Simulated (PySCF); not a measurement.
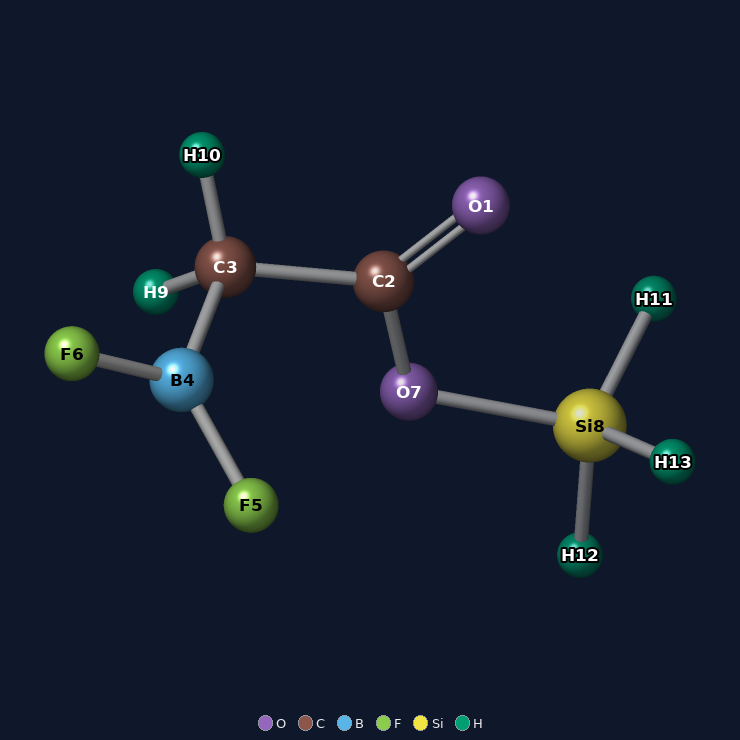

Computed geometry: PBE0-D3(BJ)/def2-SVP optimisation. No frequency run is at hand to confirm it as a minimum. Method: B3LYP/pcJ-1 indirect spin-spin coupling, non-relativistic, gas phase (PySCF 2.14.0). Isotopes: 11B, 13C, 19F, 1H, 17O, 29Si.

Give the spin–spin coupling constants of these pairs, with the number of bonds between them: B4/F6, Si8/H13, C2/Si8, B4/H9, C2/F5, F5/H10, F5/H9.

| pair | bonds apart | J (Hz) |
| --- | --- | --- |
| B4, F6 | 1 | −135.0 |
| Si8, H13 | 1 | −258.5 |
| C2, Si8 | 2 | 3.0 |
| B4, H9 | 2 | −10.2 |
| C2, F5 | 3 | −1.0 |
| F5, H10 | 3 | 14.1 |
| F5, H9 | 3 | 1.7 |

Density functionals are unreliable for couplings to fluorine, so those rows may be far off.

Cost: the B3LYP/pcJ-1 indirect spin-spin coupling run behind this (13 atoms in its input) took 93 s on one thread of Arm Neoverse V1, with a peak memory of 1.1 GiB. The host was shared, so the time is rough.
